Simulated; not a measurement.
## KBr (model cell, started as zinc blende): phonons and vibrational spectra

Aim: the phonons of KBr (model cell, started as zinc blende) at a cell relaxed beforehand at this level. After the zone centre comes a 4×4×4 q mesh on a 8×8×8 k mesh.

Method: DFT PBEsol, scalar-relativistic, plane waves, PAW.

The structure was built from a prototype and need not be the compound's stable phase.

### Step 1. Starting point

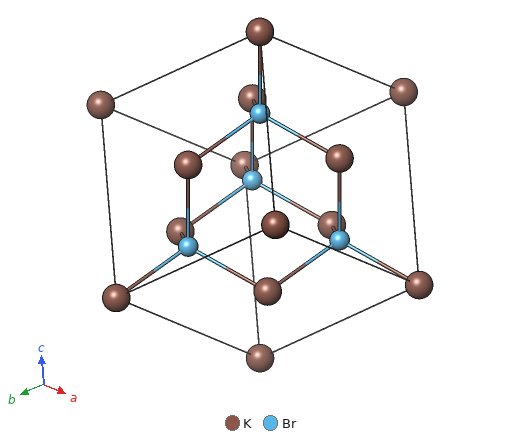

The cell as given, from a free direction (potassium brown, bromine blue). This picture shows the conventional cell, with its axes. Bonds to atoms that aren't drawn are left out. Some periodic images of atoms are drawn too.

### Step 2. Modes at Γ

The cell comes from relaxations at this level that are not shown. The zone centre comes first: it holds the modes that light can see, as far as symmetry allows. The response to a homogeneous field gives the Born charges and the dielectric tensor, and its change with displacement the Raman tensors.

input.yaml reads:

```yaml
crystal:
  lattice:
    - [0.0, 3.6552659044, 3.6552659044]
    - [3.6552659044, 0.0, 3.6552659044]
    - [3.6552659044, 3.6552659044, 0.0]
  atoms:
    - { symbol: K, position: [0.0, 0.0, 0.0] }
    - { symbol: Br, position: [0.25, 0.25, 0.25] }
kpoints:
  mp_grid: { grid: [8, 8, 8] }
hamiltonian:
  xc: pbesol
scf:
  occupations: { method: fixed }
output:
  eigenvalues: true
phonons:
  method: dfpt
  dielectric: true
  rigid_motions: translations
  raman: true
```

Started as:

```console
$ dft run input.yaml --threads 4 --pin off --max-ram 7168MiB --backend cpu --events-out ev --progress --plain --runs-dir out
```

Numbers of over 12 decimals in the logs are rounded to 6 here.

The log of the run:

```text
Engine: dft, x86_64-unknown-linux-gnu
Pseudopotentials: kind: paw
Pseudopotential: K, paw, valence charge 9, recommended cutoff 420 eV (normal), K.paw
Pseudopotential: Br, paw, valence charge 7, recommended cutoff 420 eV (normal), Br.paw
Functional definition: PBEsol
  exchange = pbesol_x
  correlation = pbesol_c
Crystal: 2 atoms, lattice volume = 97.676 Å³
Basis set: ecut = 420 eV, 1917 PW (Γ), exchange–correlation on 72×72×72 points (8 copies of the dense FFT grid, shifted against one another)
Bands: 12, of which v1, the nominal top of the filled ones, is band 8 counted from 1 (7 counted from 0)
Symmetry: 24 space group operations
k-points: 95 of 512 (irreducible under 4 space group operations, time reversal used)
Non-local potential: K, projectors of the file, l = 0: 3, l = 1: 2, l = 2: 2
Non-local potential: Br, projectors of the file, l = 0: 2, l = 1: 2, l = 2: 2
PAW form: soft (Blöchl's): semilocal exchange-correlation on the pseudo side does not see the compensation charge
PAW frozen core: K, regenerated for the run's functional, and the local potential with it (the file was generated under x = pbe(κ = 0.804, μ = 0.219515), c = pbe(β = 0.066725))
PAW frozen core: Br, regenerated for the run's functional, and the local potential with it (the file was generated under x = pbe(κ = 0.804, μ = 0.219515), c = pbe(β = 0.066725))
PAW one-centre angular grid: K, 110 points (default); XC on 64 Gauss nodes
PAW one-centre angular grid: Br, 110 points (default); XC on 64 Gauss nodes
Initial density: superposition of atomic densities (neutral atoms: chi_scale 0, normalization atom), corrected by the library's trained network
Initial wavefunctions: pseudopotential atomic-orbital guess
Functional: x = pbesol(κ = 0.804, μ = 0.123457), c = pbesol(β = 0.046)
SCF iter   1: F=—  HF=-4255.753361 eV  |F-HF|=—  |Δ(HF+E_count)|=         —  Δρ=1.32e-3  dr2=1.00e-3  ethr=1.77e-3  ⟨swp⟩=5.0  Hψ=6218  notcnv=0  defer=181
preconditioner: auto → none  [insulator: Δε(μ)=4.337 eV  Ē_g=14.185 eV  n_scr=14 (ndim 8)  ℏωp=14.1 eV  f_vac=0.290  ε∞_Penn≈2.0]
SCF iter   2: F=—  HF=-4255.752779 eV  |F-HF|=—  |Δ(HF+E_count)|=   5.82e-4  Δρ=5.40e-4  dr2=1.58e-4  ethr=6.27e-6  ⟨swp⟩=2.8  Hψ=3003  notcnv=0  defer=185
SCF iter   3: F=—  HF=-4255.752845 eV  |F-HF|=—  |Δ(HF+E_count)|=   6.56e-5  Δρ=2.00e-4  dr2=2.47e-5  ethr=9.87e-7  ⟨swp⟩=2.0  Hψ=1622  notcnv=0  defer=185
SCF iter   4: F=—  HF=-4255.752850 eV  |F-HF|=—  |Δ(HF+E_count)|=   5.18e-6  Δρ=4.69e-5  dr2=8.42e-7  ethr=1.55e-7  ⟨swp⟩=2.1  Hψ=1701  notcnv=0  defer=157
SCF iter   5: F=—  HF=-4255.752851 eV  |F-HF|=—  |Δ(HF+E_count)|=   1.08e-6  Δρ=4.67e-6  dr2=1.12e-8  ethr=5.26e-9  ⟨swp⟩=2.0  Hψ=1712  notcnv=0  defer=101
SCF iter   6: F=—  HF=-4255.752851 eV  |F-HF|=—  |Δ(HF+E_count)|=   1.19e-7  Δρ=6.32e-7  dr2=2.85e-10  ethr=6.98e-11  ⟨swp⟩=2.0  Hψ=1878  notcnv=0  defer=104
SCF iter   7: F=-4255.752851 eV  HF=-4255.752851 eV  |F-HF|=3.00e-11  |Δ(HF+E_count)|=  1.44e-10  Δρ=1.05e-7  dr2=1.15e-11  ethr=1.00e-12  ⟨swp⟩=10.5  Hψ=8481  notcnv=0
SCF 1 converged in 7 iterations: F = -4255.752851 eV  dr2 = 1.15e-11
  greatest PAW one-centre occupation: 0.987 electrons in one spin orbital (limit 2), on the K atom at site 0 (counted from 0), in its partial waves of l = 0
DFPT response loops at Γ: preconditioner auto → none (the input reference at scf.mixing.eps_inf says where Resta's filter doesn't serve); β = 0.50; Broyden in place of MSR1
── the response to a field inside a basis, on 8×8×8 k-points: an SCF that follows is theirs, and a resumed run solves both again ──
Bands: 9, of which v1, the nominal top of the filled ones, is band 8 counted from 1 (7 counted from 0)
k-points: 60 of 512 (irreducible under 6 space group operations, time reversal used)
Initial density: handed on by an earlier stage of this run
Initial wavefunctions: pseudopotential atomic-orbital guess (no wavefunctions were taken with the density)
Eigensolver: Dense (60 Hₖ)
SCF iter   1: F=—  HF=-4255.751769 eV  |F-HF|=—  |Δ(HF+E_count)|=         —  Δρ=2.80e-5  dr2=1.45e-7  ethr=1.00e-1
preconditioner: auto → none  [insulator: Δε(μ)=4.402 eV  Ē_g=12.655 eV  n_scr=14 (ndim 8)  ℏωp=14.1 eV  f_vac=0.291  ε∞_Penn≈2.2]
SCF iter   2: F=—  HF=-4255.751770 eV  |F-HF|=—  |Δ(HF+E_count)|=   1.20e-6  Δρ=1.38e-5  dr2=3.34e-8  ethr=9.07e-10
SCF iter   3: F=—  HF=-4255.751770 eV  |F-HF|=—  |Δ(HF+E_count)|=   4.15e-7  Δρ=8.83e-7  dr2=4.64e-10  ethr=2.09e-10
SCF iter   4: F=-4255.751770 eV  HF=-4255.751770 eV  |F-HF|=3.64e-11  |Δ(HF+E_count)|=  7.98e-10  Δρ=1.93e-7  dr2=2.44e-11  ethr=2.90e-12
SCF 1 converged in 4 iterations: F = -4255.751770 eV  dr2 = 2.44e-11
DFPT response loops at Γ: mixed as the last ones told, above
DFPT response loops at Γ: mixed as the last ones told, above
DFPT response loops at Γ: mixed as the last ones told, above
SCF converged after 7 iterations
Free energy (F): -4255.752851 eV
Harris-Foulkes:  -4255.752851 eV  (|F-HF|=3.00e-11)
Internal energy: -4255.752851 eV  (E = F + TS)
E sigma→0 (E₀):  -4255.752851 eV
Fermi energy:    -1.064511 eV
--- Per-component energies (eV) ---
  E_band       = -163.563997
  E_kinetic    = 387.956599
  E_local      = -1036.147487  (includes V_loc(G=0)·N_el)
  E_nonlocal   = 84.066057
  E_hartree    = 354.849522
  E_xc         = -395.615894
  E_vxc        = -268.205581  (∫ρ·V_xc dr)
  E_paw        = -2964.542162  (= ΣΔE_a)
  E_vpaw       = -40.932635  (= ΣTr[D̂ρ^β])
  E_aug_tail   = -0.000004  (compensation charges beyond the density's cutoff)
  E_ewald      = -686.519638
  E_core_change = 0.200155  (= ΣΔE_core)
  E_smearing   = -0.000000  (= −TS)
  E_closure    = 0.000000  (closes the sum)
  Σ components = -4255.752851   (vs F -4255.752851, Δ=0.00e0)
--- Band table (eV; the first three rows and the last of 95) ---
  k-point 0: bands = [... 4 lower, -12.2016, -1.0849, -1.0849, -1.0849, 3.2706, 7.5783, 7.5783, 8.5980]
  k-point 1: bands = [... 4 lower, -12.1638, -1.1577, -1.0819, -1.0819, 3.5278, 7.4065, 7.4065, 8.4226]
  k-point 2: bands = [... 4 lower, -12.0839, -1.3073, -1.0751, -1.0751, 4.1737, 7.2204, 7.2204, 7.6536]
  k-point 94: bands = [... 4 lower, -11.9124, -1.3390, -1.2743, -1.0854, 5.3275, 6.1595, 7.8322, 7.9096]
--- Phonons (Γ-DFPT): 2 representative perturbations + reference, on 95 of 512 k-points (Σ response iterations 6) ---
  k mesh reduced under 4 symmetry operations, with k and −k counted as one. Each operation leaves every solved perturbation unchanged. A smaller set is not considered because the run solves the response to a homogeneous field
  ASR residual: 5.965e-5 → 0.000e0 eV/Å²; symmetrization residual: 4.686e-7 eV/Å²
  ASR residual per site (eV/Å²): 4.54e-5 5.96e-5
  Γ frequencies (cm⁻¹): 0.00 0.00 0.00 119.24 119.24 119.24
  ε∞ (high-frequency dielectric tensor):
        2.080268     0.000000    -0.000000
       -0.000000     2.080268    -0.000000
        0.000000    -0.000000     2.080268
  ε⁰ (static dielectric tensor: ions relaxed, cell fixed):
        3.517026     0.000000    -0.000000
        0.000000     3.517026     0.000000
        0.000000     0.000000     3.517026
  ε⁰ − ε∞ (ionic part):
        1.436758     0.000000    -0.000000
        0.000000     1.436758     0.000000
       -0.000000     0.000000     1.436758
  softest optical mode at Γ: 119.24 cm⁻¹; the repairs (sum rule, projections) moved no ω² at Γ by more than (0.58 cm⁻¹)²
  Born effective charges Z* (e; rows j = field, columns β = displacement):
    site 0:
         1.03174    0.00000   -0.00000
         0.00000    1.03174   -0.00000
         0.00000   -0.00000    1.03174
    site 1:
        -1.03174   -0.00000    0.00000
        -0.00000   -1.03174    0.00000
         0.00000    0.00000   -1.03174
  Z* charge neutrality: 2.988e-5 e pre-enforcement
  k-mesh period / interband length: 41.4 Å / 1.18 Å = 35.02 at k = (0.0000, 0.0000, 0.0000), direct gap 4.355 eV — 14 or more, which is no proof of convergence
  Raman tensors (in the event stream and the table raman_tensors.tsv): an entry may err by 1.4e-3 Å², one of the second-order susceptibility by 3.2e-3 pm/V (basis, points and sum rule); their sum over the sites missed zero by 7.406e-5 Å² ahead of its enforcement
  optical modes at Γ without the LO–TO term, one row a degenerate level:
      ω (cm⁻¹)  modes    IR ((D/Å)²/amu)  static Raman (Å⁴/amu)  depolarisation
        119.24      3             2.8064                 1.4188           0.750
  optical modes at Γ + LO–TO along q̂ = [1.0000, 0.0000, 0.0000]:
      ω (cm⁻¹)  modes    IR ((D/Å)²/amu)  static Raman (Å⁴/amu)  depolarisation
        119.24      2             1.8709                 0.9459           0.750
        155.04      1             0.9355                 0.2142           0.750
  optical modes at Γ + LO–TO along q̂ = [0.0000, 1.0000, 0.0000]:
      ω (cm⁻¹)  modes    IR ((D/Å)²/amu)  static Raman (Å⁴/amu)  depolarisation
        119.24      2             1.8709                 0.9459           0.750
        155.04      1             0.9355                 0.2142           0.750
  optical modes at Γ + LO–TO along q̂ = [0.0000, 0.0000, 1.0000]:
      ω (cm⁻¹)  modes    IR ((D/Å)²/amu)  static Raman (Å⁴/amu)  depolarisation
        119.24      2             1.8709                 0.9459           0.750
        155.04      1             0.9355                 0.2142           0.750
```

It took 59 s on 4 threads of Intel Xeon Platinum 8259CL at 2.50GHz (Skylake/Cascade Lake), shared host; peak memory 1.2 GiB; 3.7 min of CPU time.

This step gave:

| Quantity | Value |
| --- | --- |
| gap on the k-mesh | 4.335 eV |
| volume per atom | 48.84 Å³ |
| sum-rule residual before enforcement | 5.96e-5 eV/Å² |
| miss of the charge sum rule | 2.99e-5 e |
| point group | -43m |
| highest optical mode at the zone centre (no LO-TO term) | 119.2 cm⁻¹ |
| lowest optical zone-centre mode | 119.2 cm⁻¹ |
| mean high-frequency dielectric constant | 2.080 |
| largest Born charge (third of the trace) | 1.032 e |
| mean static dielectric constant | 3.517 |
| top of the zone-centre spectrum with the field | 155.0 cm⁻¹ |

Without the LO-TO term. Patterns of degenerate modes are one choice out of their space. Modes at Γ, with each element's share of the kinetic energy:

```tsv
mode	frequency (cm⁻¹)	symmetry	K %	Br %
1	0.0	acoustic	33	67
2	0.0	acoustic	33	67
3	0.0	acoustic	33	67
4	119.2	T2	67	33
5	119.2	T2	67	33
6	119.2	T2	67	33
```

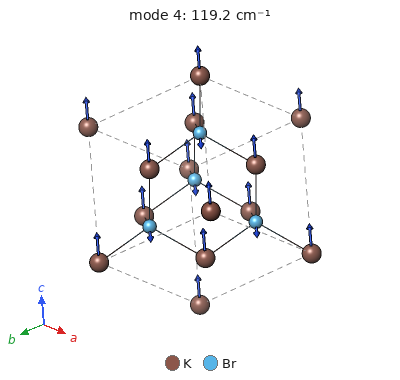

Displacement patterns of mode 4 at Γ; arrows are exaggerated. Bonds to atoms that aren't drawn are left out. Some periodic images of atoms are drawn too.

Optical modes at the zone centre, without and with the macroscopic field of the longitudinal modes; each column is sorted by frequency, so a row need not hold one and the same mode. Modes with and without the field, by row:

```tsv
rank among optical modes	no field (cm⁻¹)	q along (1, 0, 0) (cm⁻¹)
1	119.2	119.2
2	119.2	119.2
3	119.2	155
```

Born charge (rows field, columns displacement) (e), principal values of the symmetric part by kind of site:

```tsv
atom	atoms with these values	low	middle	high	mean
K1	1	1.03	1.03	1.03	1.03
Br2	1	-1.03	-1.03	-1.03	-1.03
```

In full for K1:

```
1.03 0.00 0.00
0.00 1.03 0.00
0.00 0.00 1.03
```

High-frequency dielectric tensor:

```
2.08 0.00 0.00
0.00 2.08 0.00
0.00 0.00 2.08
```

Static dielectric tensor (ions relaxed, fixed cell):

```
3.52 0.00 0.00
0.00 3.52 0.00
0.00 0.00 3.52
```

Transverse modes. Infrared lines, with heights relative to the strongest:

```tsv
position (cm⁻¹)	label	relative intensity
119	T2	100
```

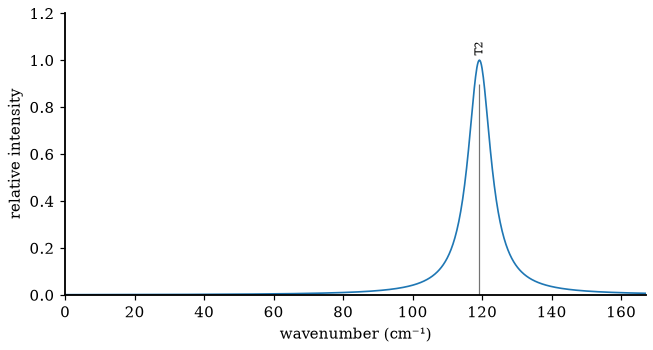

The infrared spectrum, broadened with Lorentzians of width 8 cm⁻¹; bars mark the lines.

Activity x (w_L - w)^4 (n + 1)/w, 532 nm, 300 K; modes without the macroscopic field alone. Lines of the Raman spectrum (strongest = 100):

```tsv
position (cm⁻¹)	label	relative intensity
119	T2	100
```

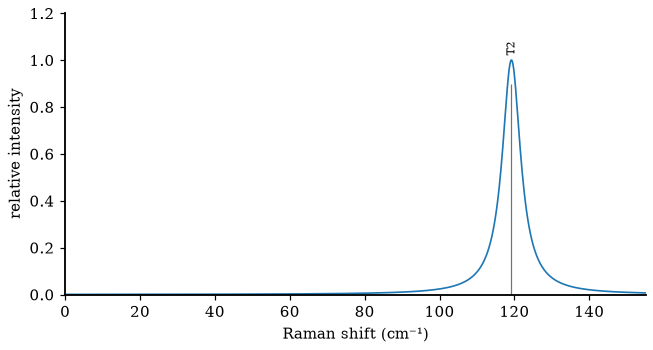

The Raman spectrum, broadened with Lorentzians of width 6 cm⁻¹; bars mark the lines.

Static second-order susceptibility (pm/V), twice the coefficient d of second-harmonic generation. Second order susceptibility, by row:

```tsv
field along	xx	yy	zz	yz	xz	xy
x	0	0	0	1.76	0	0
y	0	0	0	0	1.76	0
z	0	0	0	0	0	1.76
```

Before it was imposed, the acoustic sum rule was missed by 6.0e-5 eV/Å² and the charge sum rule by 3.0e-5 e. Small misses are needed for a sound result but don't prove that mesh and cutoff are converged. The lowest optical mode is real, 119 cm⁻¹.

(Part 1 of 2 ends here.)

[Logs are printed without paths, hosts, clocks, repeated set-up lines and the standing remarks that a program may print on its own settings, such as how far it seeks lower states.]

[Hosts, paths, dates, database ids (printed as entryN), source tags and the programs' standing remarks are cut or masked in the printed files.]
